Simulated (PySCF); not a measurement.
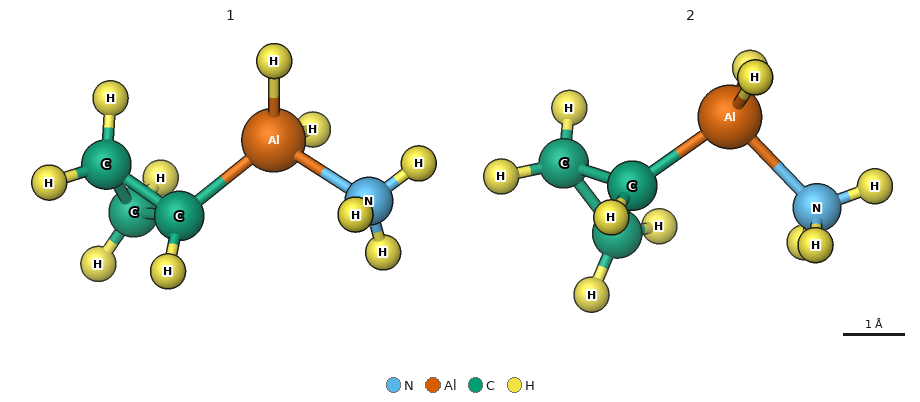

Two geometries of C3H10AlN, drawn at one scale. One is the start of a relaxation, the other its converged end. A ball-and-stick model, seen at a tilt.

Computed with PySCF 2.14.0, density-fitted response routines, PBE0-D3(BJ)/def2-SVP geometry optimisation, gas phase. 

> Which of the two is the end point?

Structure 2 is the relaxed one. The start comes from GFN2-xTB. Its atoms were then displaced at random by about 0.01 Å. The atom that moves furthest after the best rigid fit is an H atom (1.25 Å). Largest moves by element: H 1.25 Å, Al 0.69 Å, C 0.62 Å, N 0.54 Å. Near-neighbour distances that change, for instance: Al–H 1.564 → 1.611 Å, C–C 1.474 → 1.513 Å, H–N 0.983 → 1.021 Å, Al–C 1.997 → 1.969 Å. Among the angles between lasting bonds that change: Al–C–H 133.7° → 118.5°, Al–C–C 105.5° → 120.6°, Al–C–C 107.7° → 118.9°. Among other motions, torsion angles change about Al–C by about 70°. Over 15 geometry steps the energy falls by 0.379 eV. Cost: 2.1 min on 1 thread of Arm Neoverse N1, on a shared host.
